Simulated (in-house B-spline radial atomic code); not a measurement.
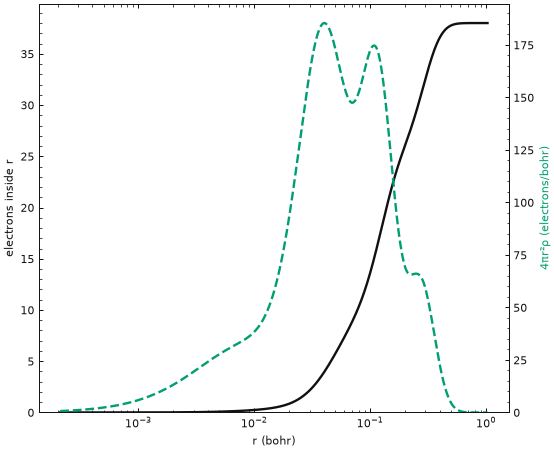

System: Am⁵⁷⁺ (Z = 95, 38 electrons), configuration 2s2 2p6 3s2 3p6 3d10 4s2 4p6 4d4 (open shells shared over both j by 2j + 1). Level of theory: Dirac-Hartree-Fock, average of configuration, Fermi nucleus, basis-set limit. Computed with an in-house B-spline radial code.

```
Z = 95
electrons = 38.0
configuration = 2s2 2p6 3s2 3p6 3d10 4s2 4p6 4d4
hamiltonian = dirac
method = hf
spin_polarised = False
nucleus = fermi
rms_radius = 5.9048
mass_number = 243
atomic_mass = 243.061379889
speed_of_light = 137.035999084
```

The plot shows the number of electrons inside radius r (solid) and the radial density 4πr²ρ (dashed).

**Describe it and give its main numbers.**

The count levels off at 38 electrons. Half of them lie within 0.132 bohr, 90 % within 0.330 bohr and 99 % within 0.474 bohr. The radial density has minima at 0.070 and 0.23 bohr, where the count stands at 8.9 and 27.8; these part the shells that the density resolves.

The run behind this took 0.34 s on one thread (processor not recorded).
